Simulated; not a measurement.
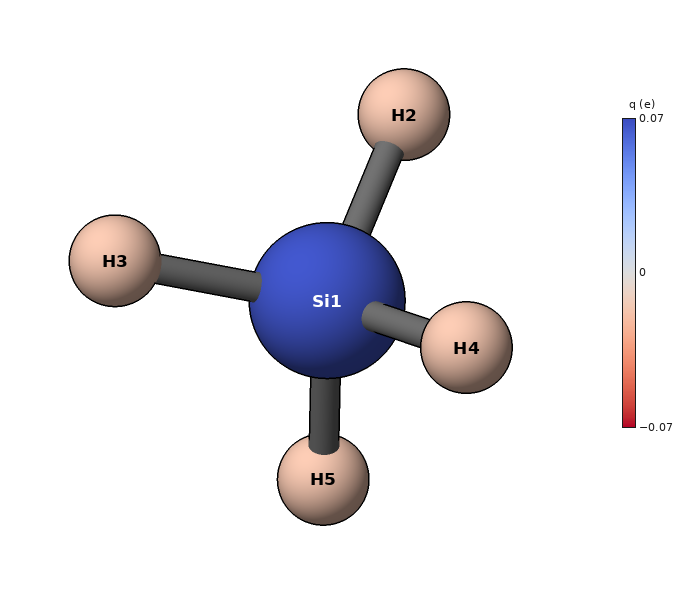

Atoms are coloured by their Mulliken charges. The computed structure is the end point of a PBE0-D4/def2-TZVP optimisation. Level of theory: RKS PBE0-D4/def2-TZVP.

Give the Mulliken charges atom by atom.

| atom | value (e) |
| --- | --- |
| Si1 | 0.07 |
| H2 | −0.02 |
| H3 | −0.02 |
| H4 | −0.02 |
| H5 | −0.02 |

Mulliken values depend strongly on the basis set and can even reverse the polarity of a bond.

Timing: the PBE0-D4/def2-TZVP relaxation behind this (5 atoms in its input) took 1.8 s (wall time) on 4 threads of AMD EPYC 7R13. The host was shared with other jobs. The program was a development build.
